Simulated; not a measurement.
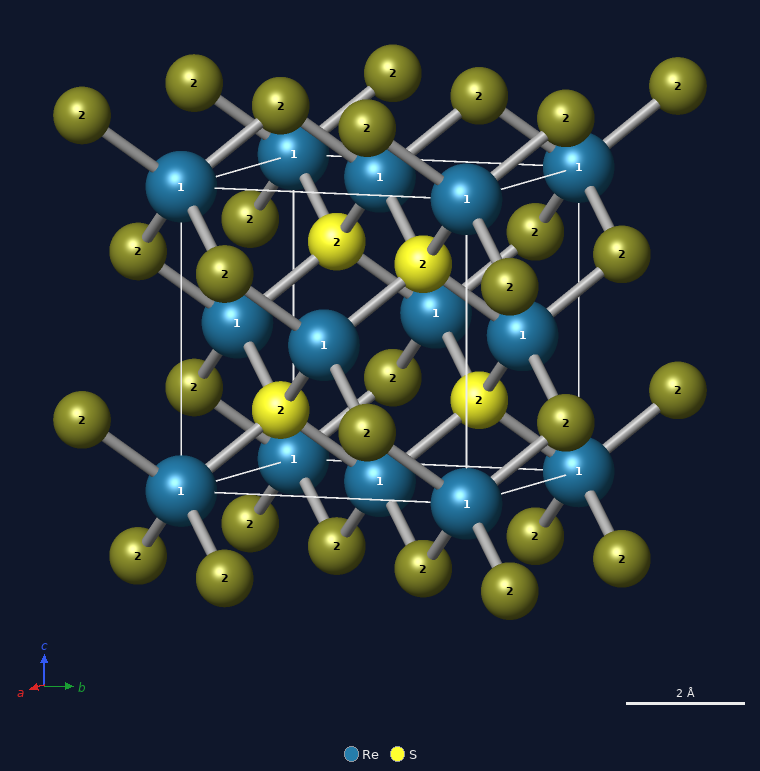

Figure 1. The structure (ball-and-stick view of the cell 4 times as large as that of the calculation, set on its symmetry axes, seen slightly off an axis; neighbours outside the cell are drawn fainter; atoms are numbered from 1 in the order of the input). Near neighbours in the crystal (not all of them lie inside the picture): Re has 4 S at 2.27 Å; S has 4 Re at 2.27 Å.

# Single-point calculation, with input and output: ReS

System: ReS (2 atoms in the cell).
Method: DFT r2SCAN, scalar-relativistic, plane waves, PAW, spin-polarised.

The structure was built on a prototype by a generator; it need not be a known phase. It belongs to a series of runs on one base structure; here: large parallel starting moments. Figures and captions count atoms from 1; the log counts them from 0 in places.

### Output
```
Engine: dft, aarch64-unknown-linux-gnu
Pseudopotentials: kind: paw
Pseudopotential: Re, paw, valence charge 15, recommended cutoff 500 eV (meta_gga), Re.paw
Pseudopotential: S, paw, valence charge 6, recommended cutoff 500 eV (meta_gga), S.paw
Functional definition: r2SCAN
  parameter k0 = 0.174
  parameter k1 = 0.065
  parameter a1 = 4.9479
  exchange = r2scan_x(k0 = k0, k1 = k1, a1 = a1)
  correlation = r2scan_c
Crystal: 2 atoms, lattice volume = 35.904 Å³
Basis set: ecut = 500 eV, 941 PW (Γ), exchange–correlation on 120×120×120 points (64 copies of the dense FFT grid, shifted against one another)
Bands: 17, of which v1, the nominal top of the filled ones, is band 11 counted from 1 (10 counted from 0)
Symmetry: 24 space group operations
Space group: F-43m (ITA 216), of the structure as read, at distance tolerance 3.3e-5 Å
Magnetic group: BNS 216.74 (UNI 1576), of the structure as read, at distance tolerance 3.3e-5 Å
k-points: 104 of 2744 (time reversal used)
Non-local potential: Re, projectors of the file, l = 0: 3, l = 1: 2, l = 2: 2, l = 3: 1
Non-local potential: S, projectors of the file, l = 0: 2, l = 1: 2, l = 2: 2
PAW form: soft (Blöchl's): semilocal exchange-correlation on the pseudo side does not see the compensation charge
PAW frozen core: Re, regenerated for the run's functional (the file was generated under x = pbe(κ = 0.804, μ = 0.2195149727645171), c = pbe(β = 0.06672455060314922))
PAW frozen core: S, regenerated for the run's functional (the file was generated under x = pbe(κ = 0.804, μ = 0.2195149727645171), c = pbe(β = 0.06672455060314922))
PAW one-centre angular grid: Re, 590 points (default); XC on 160 Gauss nodes
PAW one-centre angular grid: S, 302 points (default); XC on 160 Gauss nodes
Initial density: superposition of atomic densities (chi_scale 0.1, normalization cell)
Starting moments: Σ|m| = 3.5 μB on 1 of 2 sites
Initial wavefunctions: pseudopotential atomic-orbital guess
Functional: x = r2scan, c = r2scan; τ floored in thin density (d = 2e-4 eV/Å³)
iter 1 solved again at ethr=2.28e-3 eV; its pass at ethr=3.10e-3 eV (dr2=4.78e-1 eV) is discarded
SCF iter   1: F=-11785.509982 eV  HF=-11784.895483 eV  |F-HF|=6.14e-1  |Δ(HF+E_count)|=         —  Δρ=5.83e-2 (↑5.29e-2 ↓5.83e-2)  dr2=4.80e-1  dr2_τ=1.94e-1  dr2_m=8.49e-1  M=1.333 μB ∫|m|=1.558 μB  β_m=0.48  ethr=2.28e-3  ⟨swp⟩=1.0  Hψ=26767  notcnv=0
Mixer restart at iter 1: flushing history
preconditioner: auto → Kerker (q_TF=auto, 2.495 Å⁻¹)  [metal: Δε(μ)=0.002 eV  Ē_g=12.112 eV  σ=0.100 eV  W_gap=0.01  n_scr=14 (ndim 8)  ℏωp=22.3 eV  f_vac=0.000  D(μ)=1.68/eV (n_scr^D=14)]
spin=Collinear: Kerker preconditioning applied to the charge; magnetization (m = ρ↑ − ρ↓) channel mixes plain (no charge-response kernel on spin).
spin-set hold released at iteration 1 (the charge has settled, or the pull on large starting moments outlasts its swing): the magnetisation degrees of freedom join the quasi-Newton model from the next iteration; the mixer history was flushed
SCF iter   2: F=-11785.835670 eV  HF=-11785.375284 eV  |F-HF|=4.60e-1  |Δ(HF+E_count)|=   4.80e-1  Δρ=4.43e-2 (↑4.11e-2 ↓4.43e-2)  dr2=3.27e-1  dr2_τ=1.28e-2  dr2_m=4.77e-1  M=0.894 μB ∫|m|=1.148 μB  β_m=0.40  ethr=2.28e-3  ⟨swp⟩=2.0  Hψ=5627  notcnv=0  κ⁻¹=1.0e0(r=1)
SCF iter   3: F=-11786.110690 eV  HF=-11786.053517 eV  |F-HF|=5.72e-2  |Δ(HF+E_count)|=   6.78e-1  Δρ=1.41e-2 (↑1.32e-2 ↓1.41e-2)  dr2=1.03e-1  dr2_τ=3.48e-3  dr2_m=2.25e-2  M=0.414 μB ∫|m|=0.567 μB  β_m=0.30  ethr=1.56e-3  ⟨swp⟩=2.8  Hψ=7537  notcnv=0  κ⁻¹=1.4e-1(r=2)
SCF iter   4: F=-11786.140649 eV  HF=-11786.113458 eV  |F-HF|=2.72e-2  |Δ(HF+E_count)|=   5.99e-2  Δρ=8.34e-3 (↑8.06e-3 ↓8.34e-3)  dr2=4.03e-2  dr2_τ=3.19e-4  dr2_m=8.56e-3  M=0.291 μB ∫|m|=0.376 μB  β_m=0.30  ethr=4.90e-4  ⟨swp⟩=2.1  Hψ=6764  notcnv=0  defer=242  κ⁻¹=1.1e-2(r=3)
SCF iter   5: F=-11786.149289 eV  HF=-11786.143684 eV  |F-HF|=5.61e-3  |Δ(HF+E_count)|=   3.02e-2  Δρ=3.75e-3 (↑3.65e-3 ↓3.75e-3)  dr2=6.80e-3  dr2_τ=1.49e-4  dr2_m=3.05e-3  M=0.237 μB ∫|m|=0.267 μB  β_m=1.20  ethr=1.92e-4  ⟨swp⟩=2.8  Hψ=6627  notcnv=0  defer=257  κ⁻¹=4.1e-3(r=4)
SCF iter   6: F=-11786.150888 eV  HF=-11786.149440 eV  |F-HF|=1.45e-3  |Δ(HF+E_count)|=   5.76e-3  Δρ=1.15e-3 (↑1.15e-3 ↓1.13e-3)  dr2=1.39e-3  dr2_τ=2.13e-5  dr2_m=9.75e-6  M=0.244 μB ∫|m|=0.252 μB  β_m=1.20  ethr=3.24e-5  ⟨swp⟩=2.8  Hψ=6095  notcnv=0  defer=257  κ⁻¹=5.7e-4(r=5)
SCF iter   7: F=-11786.151097 eV  HF=-11786.150373 eV  |F-HF|=7.24e-4  |Δ(HF+E_count)|=   9.32e-4  Δρ=8.38e-4 (↑8.38e-4 ↓7.82e-4)  dr2=5.31e-4  dr2_τ=5.66e-6  dr2_m=4.75e-6  M=0.233 μB ∫|m|=0.240 μB  β_m=1.20  ethr=6.63e-6  ⟨swp⟩=2.2  Hψ=5209  notcnv=0  defer=257  κ⁻¹=2.0e-4(r=6)
SCF iter   8: F=-11786.151197 eV  HF=-11786.151088 eV  |F-HF|=1.09e-4  |Δ(HF+E_count)|=   7.15e-4  Δρ=3.13e-4 (↑2.58e-4 ↓3.13e-4)  dr2=8.54e-5  dr2_τ=1.06e-6  dr2_m=2.30e-6  M=0.229 μB ∫|m|=0.236 μB  β_m=1.20  ethr=2.53e-6  ⟨swp⟩=2.2  Hψ=5272  notcnv=0  defer=258  κ⁻¹=4.3e-5(r=7)
SCF iter   9: F=-11786.151232 eV  HF=-11786.151176 eV  |F-HF|=5.64e-5  |Δ(HF+E_count)|=   8.84e-5  Δρ=1.65e-4 (↑1.38e-4 ↓1.65e-4)  dr2=2.01e-5  dr2_τ=3.70e-7  dr2_m=6.97e-7  M=0.231 μB ∫|m|=0.239 μB  β_m=1.20  ethr=4.07e-7  ⟨swp⟩=2.1  Hψ=4375  notcnv=0  defer=266  κ⁻¹=1.4e-5(r=8)
SCF iter  10: F=-11786.151243 eV  HF=-11786.151219 eV  |F-HF|=2.46e-5  |Δ(HF+E_count)|=   4.25e-5  Δρ=1.06e-4 (↑9.28e-5 ↓1.06e-4)  dr2=9.25e-6  dr2_τ=1.61e-7  dr2_m=1.82e-7  M=0.234 μB ∫|m|=0.241 μB  β_m=1.20  ethr=9.56e-8  ⟨swp⟩=2.3  Hψ=5068  notcnv=0  defer=270  κ⁻¹=2.3e-6(r=8)
SCF iter  11: F=-11786.151248 eV  HF=-11786.151243 eV  |F-HF|=4.61e-6  |Δ(HF+E_count)|=   2.46e-5  Δρ=5.33e-5 (↑5.33e-5 ↓4.79e-5)  dr2=2.93e-6  dr2_τ=1.85e-8  dr2_m=2.91e-8  M=0.236 μB ∫|m|=0.243 μB  β_m=1.20  ethr=4.40e-8  ⟨swp⟩=2.4  Hψ=4783  notcnv=0  defer=271  κ⁻¹=1.3e-5(r=8)
SCF iter  12: F=-11786.151249 eV  HF=-11786.151248 eV  |F-HF|=1.04e-6  |Δ(HF+E_count)|=   4.79e-6  Δρ=2.69e-5 (↑2.69e-5 ↓2.12e-5)  dr2=3.88e-7  dr2_τ=1.75e-8  dr2_m=5.63e-8  M=0.236 μB ∫|m|=0.244 μB  β_m=1.20  ethr=1.39e-8  ⟨swp⟩=2.3  Hψ=5150  notcnv=0  defer=275  κ⁻¹=5.0e-6(r=8)
SCF iter  13: F=-11786.151249 eV  HF=-11786.151249 eV  |F-HF|=3.87e-7  |Δ(HF+E_count)|=   7.69e-7  Δρ=1.74e-5 (↑1.45e-5 ↓1.74e-5)  dr2=2.06e-7  dr2_τ=5.04e-9  dr2_m=1.26e-8  M=0.236 μB ∫|m|=0.243 μB  β_m=1.20  ethr=1.85e-9  ⟨swp⟩=2.3  Hψ=4549  notcnv=0  defer=276  κ⁻¹=6.1e-6(r=8)
iter 14 did not close the SCF: its close was put off for a magnetic moment that had not settled (scf_convergence_deferred on its scf_iter line)
SCF iter  14: F=-11786.151249 eV  HF=-11786.151249 eV  |F-HF|=2.91e-8  |Δ(HF+E_count)|=   4.24e-7  Δρ=8.06e-6 (↑8.06e-6 ↓7.18e-6)  dr2=4.68e-8  dr2_τ=1.12e-9  dr2_m=2.66e-9  M=0.235 μB ∫|m|=0.243 μB  β_m=1.20  ethr=4.76e-10  ⟨swp⟩=10.9  Hψ=24129  notcnv=0  κ⁻¹=3.6e-5(r=8)
iter 15 did not close the SCF: its close was put off for a magnetic moment that had not settled (scf_convergence_deferred on its scf_iter line)
SCF iter  15: F=-11786.151249 eV  HF=-11786.151249 eV  |F-HF|=1.33e-8  |Δ(HF+E_count)|=   1.76e-8  Δρ=5.24e-6 (↑5.24e-6 ↓4.12e-6)  dr2=1.61e-8  dr2_τ=3.70e-10  dr2_m=1.79e-9  M=0.235 μB ∫|m|=0.243 μB  β_m=1.20  ethr=2.23e-10  ⟨swp⟩=6.0  Hψ=19439  notcnv=0  κ⁻¹=1.6e-5(r=8)
iter 16 did not close the SCF: its close was put off for a magnetic moment that had not settled (scf_convergence_deferred on its scf_iter line)
SCF iter  16: F=-11786.151249 eV  HF=-11786.151249 eV  |F-HF|=7.26e-10  |Δ(HF+E_count)|=   1.88e-8  Δρ=2.67e-6 (↑2.67e-6 ↓2.23e-6)  dr2=5.99e-9  dr2_τ=5.45e-11  dr2_m=3.66e-10  M=0.235 μB ∫|m|=0.243 μB  β_m=1.20  ethr=7.66e-11  ⟨swp⟩=5.5  Hψ=18020  notcnv=0  κ⁻¹=4.7e-5(r=8)
iter 17 did not close the SCF: its close was put off for a magnetic moment that had not settled (scf_convergence_deferred on its scf_iter line)
SCF iter  17: F=-11786.151249 eV  HF=-11786.151249 eV  |F-HF|=1.02e-9  |Δ(HF+E_count)|=  1.11e-10  Δρ=1.28e-6 (↑1.28e-6 ↓9.59e-7)  dr2=1.26e-9  dr2_τ=1.51e-11  dr2_m=5.59e-11  M=0.235 μB ∫|m|=0.243 μB  β_m=1.20  ethr=2.85e-11  ⟨swp⟩=5.1  Hψ=17216  notcnv=0  κ⁻¹=9.1e-5(r=8)
SCF iter  18: F=-11786.151249 eV  HF=-11786.151249 eV  |F-HF|=4.00e-10  |Δ(HF+E_count)|=  8.89e-10  Δρ=5.99e-7 (↑5.99e-7 ↓4.63e-7)  dr2=2.12e-10  dr2_τ=3.19e-12  dr2_m=3.45e-11  M=0.235 μB ∫|m|=0.243 μB  ethr=5.98e-12  ⟨swp⟩=4.5  Hψ=15239  notcnv=0
SCF 1 converged in 18 iterations: F = -11786.151249 eV  dr2 = 2.12e-10
  greatest PAW one-centre occupation: 1.000 electrons in one spin orbital (limit 2), on the Re atom at site 0 (counted from 0), in its partial waves of l = 0
```

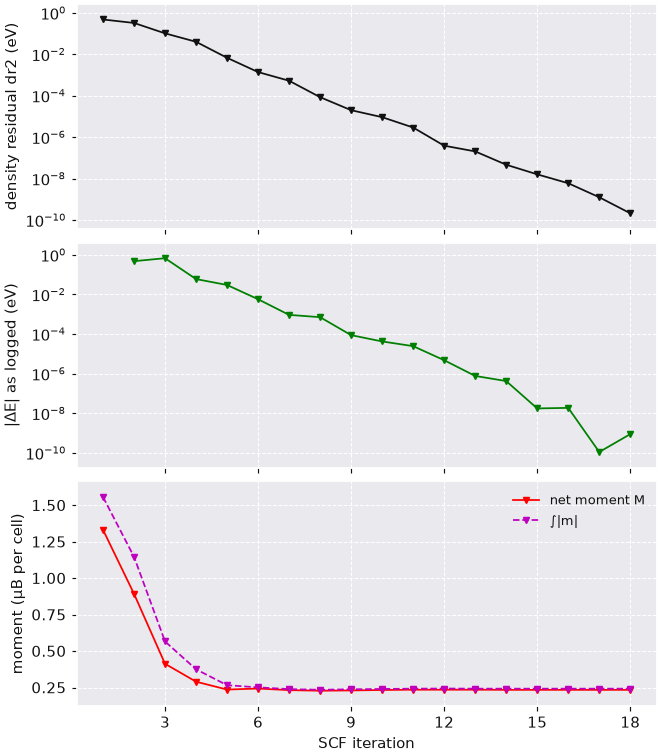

Figure 2. Convergence of the self-consistent field: density residual dr2, size of the energy change and magnetic moment against the SCF iteration. The residual falls at every step. The net moment goes from 1.3 to 0.2 μB per cell.

```
this state was not tested for a lower state beside it, because the mixer in use, unlike msr1, does not test its closes by its own steps (another_mixer; see scf.mixing.algorithm and scf.lower_state_search)
SCF converged after 18 iterations
Magnetization: 0.2354 μB (10.6177 up, 10.3823 down)
Absolute magnetization: 0.2430 μB (∫|ρ↑−ρ↓|, with the PAW one-centre terms)
Spin contamination: 0.0031 ħ² per cell (⟨S²⟩ above its minimum at these occupations)
Per-site moments (μB) at R_I (Å): [(0.13452611816776083, 0.9353920532112899), (0.007059898804449797, 0.9353920532112899)]
Free energy (F): -11786.151249 eV
Harris-Foulkes:  -11786.151249 eV  (|F-HF|=4.00e-10)
Internal energy: -11786.141035 eV  (E = F + TS)
E sigma→0 (E₀):  -11786.146142 eV
Entropy (-TS):   -0.010214 eV (-5.107 meV/atom)
Fermi energy:    13.563653 eV
--- Per-component energies (eV) ---
  E_band       = -209.988896
  E_kinetic    = 652.778286
  E_local      = -1411.855380  (includes V_loc(G=0)·N_el)
  E_nonlocal   = 80.674653
  E_hartree    = 514.471087
  E_xc         = -477.793975
  E_vxc        = -434.299862  (∫ρ·V_xc dr)
  E_paw        = -9300.175696  (= ΣΔE_a)
  E_vpaw       = -148.431137  (= ΣTr[D̂ρ^β])
  E_aug_tail   = -0.000035  (compensation charges beyond the density's cutoff)
  E_vtau       = 22.202146  (kinetic-family band-sum trace: ∫τ·v_τ [+ j·A + Jᵃ·Aᵃ] dr)
  E_ewald      = -1843.659339
  E_core_change = -0.580637  (= ΣΔE_core)
  E_smearing   = -0.010214  (= −TS)
  E_closure    = -0.000000  (closes the sum)
  Σ components = -11786.151249   (vs F -11786.151249, Δ=0.00e0)
--- Forces (eV/Å), atoms counted from 1 ---
  atom   1  Re    -0.00000000     0.00000000     0.00000000
  atom   2  S     -0.00000000     0.00000000    -0.00000000
  max |Σ_I F_I| component: 1.71e-16 eV/Å
--- Stress (GPa, compression-positive) ---
       -2.847900       0.000000       0.000000
        0.000000      -2.847900      -0.000000
        0.000000      -0.000000      -2.847900
  P = ⅓ Tr σ = -2.8479 GPa (-28.479 kbar)
--- Band table (eV; the first three rows and the last of 208) ---
  k-point 0 ↑: bands = ["-67.9300", "-29.3372", "-29.3372", "-29.3372", "-2.9726", "7.0182", "7.0182", "7.0182", "12.1319", "12.1319", "15.1388", "18.6272", "18.6272", "18.6272", "22.0678", "22.0678", "22.0678"]
  k-point 1 ↑: bands = ["-67.9299", "-29.3411", "-29.3377", "-29.3377", "-2.9212", "6.9452", "7.0485", "7.0485", "12.1069", "12.1069", "15.3505", "18.3822", "18.6308", "18.6308", "21.7368", "22.0629", "22.0629"]
  k-point 2 ↑: bands = ["-67.9296", "-29.3520", "-29.3394", "-29.3394", "-2.7756", "6.7653", "7.1309", "7.1309", "12.0594", "12.0594", "15.8845", "17.7218", "18.5494", "18.5494", "21.0581", "22.1244", "22.1244"]
  k-point 103 ↓: bands = ["-67.8324", "-29.2713", "-29.2478", "-29.2347", "-1.4834", "6.5675", "7.2092", "8.5972", "11.1265", "12.2283", "13.5765", "14.9649", "16.3717", "21.6427", "22.0423", "22.9428", "23.8845"]
--- Löwdin populations: 2 sites ---
  site symbol       q [e]    m [muB]
     0     Re     14.8818     0.2137
     1      S      5.8064     0.0095
  spilling = 0.014845 (of n_electrons = 21.000000)
```

### File populations.tsv
```
# site	symbol	l	j	q_up	q_dn
# orbitals = lowdin
# n_electrons = 21.000000
# spilling = 0.014845
0	Re	0_5S	-	0.987484	0.987476
0	Re	0_6S	-	0.311097	0.301935
0	Re	1_5P	-	2.990857	2.990623
0	Re	2_5D	-	3.258344	3.054022
1	S	0_3S	-	0.793885	0.793721
1	S	1_3P	-	2.114062	2.104748
```

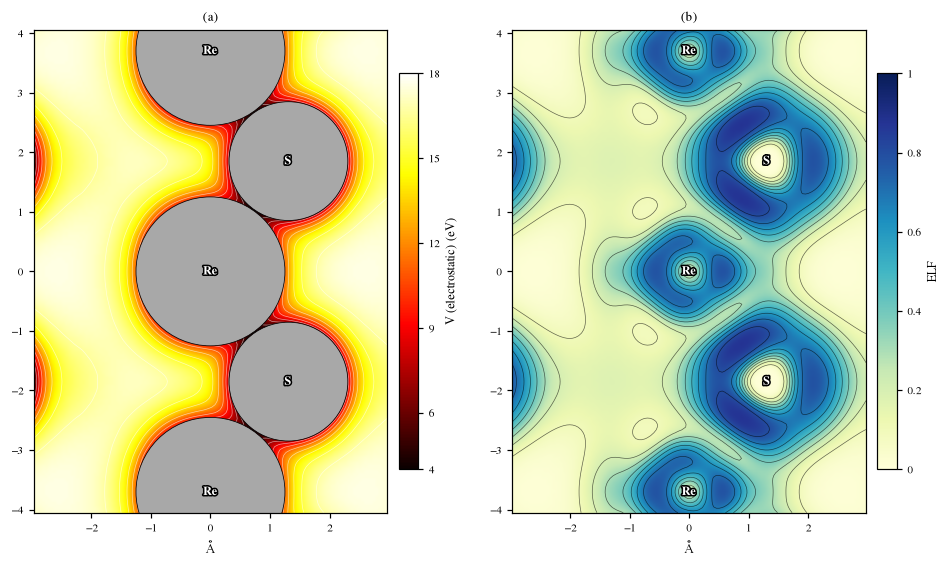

Figure 3. (a) electrostatic potential energy of an electron; (b) ELF on the (101) plane of the conventional cell. Grey discs, where drawn, cover atomic cores. Re–S (2.27 Å): the ELF is about 0.45 at the midpoint. The strong features right at Re lie inside the PAW spheres (semicore, d or f shells) and say nothing about bonding. Outside the cores the potential energy rises away from the atoms and is highest about 2.2 Å from the nearest atoms; outside the discs it spans about 13 eV, and its zero is arbitrary. Core electrons are frozen (PAW), so the fields are smoothed inside the atomic spheres.

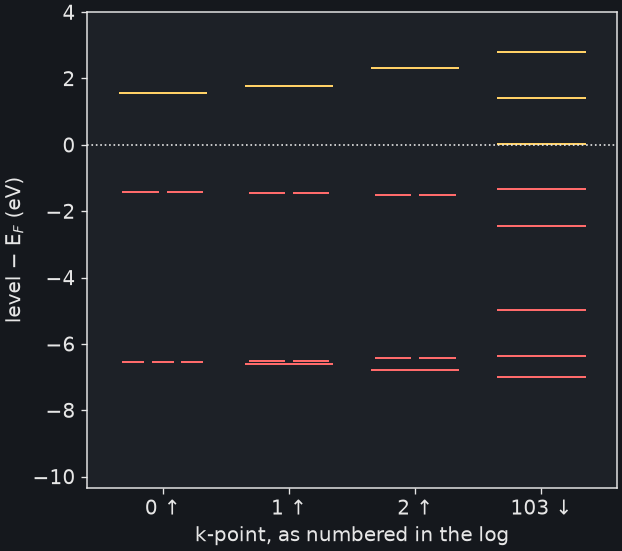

Figure 4. Kohn–Sham levels near the Fermi level (dotted) at the few k-points that the log prints; levels within 0.02 eV of each other stand side by side. The system is metallic on the full mesh.

The run was set up as follows.

### Input file
```yaml
crystal:
  lattice:
    - [0.0, 2.6184186847, 2.6184186847]
    - [2.6184186847, 0.0, 2.6184186847]
    - [2.6184186847, 2.6184186847, 0.0]
  atoms:
    - { symbol: Re, position: [0.0, 0.0, 0.0], spin: 3.5 }
    - { symbol: S, position: [0.25, 0.25, 0.25] }
basis:
  ecutwfc: 500
kpoints:
  mp_grid: { grid: [14, 14, 14] }
hamiltonian:
  xc: r2scan
scf:
  occupations: { method: gaussian, width: 0.1 }
  lower_state_search: "off"
output:
  forces: true
  stress: true
  eigenvalues: true
  populations: true
  write_density: true
  write_potential: true
  elf: true
  volumetric_format: npy
magnetization:
  spin_polarized: true
```

Launch command:
```bash
dft run input.yaml --threads 1 --pin off --max-ram 2560MiB --backend cpu --events-out ev --progress --plain --runs-dir out
```

### Key numbers

| quantity | value |
| --- | --- |
| outcome | converged |
| space group (tolerance 0.01 Å) | F-43m (216) |
| electrons treated | 21 |
| free energy | −11786.1512 eV |
| Fermi energy | 13.564 eV |
| gap on the k-point mesh | none (metallic) |
| net moment of the cell | 0.24 μB |
| integrated absolute moment | 0.24 μB |
| pressure | −2.85 GPa |
| largest force (length of the vector) | under 0.001 eV/Å |
| hardware | 1 thread of Arm Neoverse V1, 24 GiB of memory available, shared host |
| wall time | 71 s |
| peak memory | 0.55 GiB |

### Notes

The electronic state found may not be the lowest one. The program warns: the state was not tested for a lower one. Spin–orbit coupling is left out, which matters for Re.
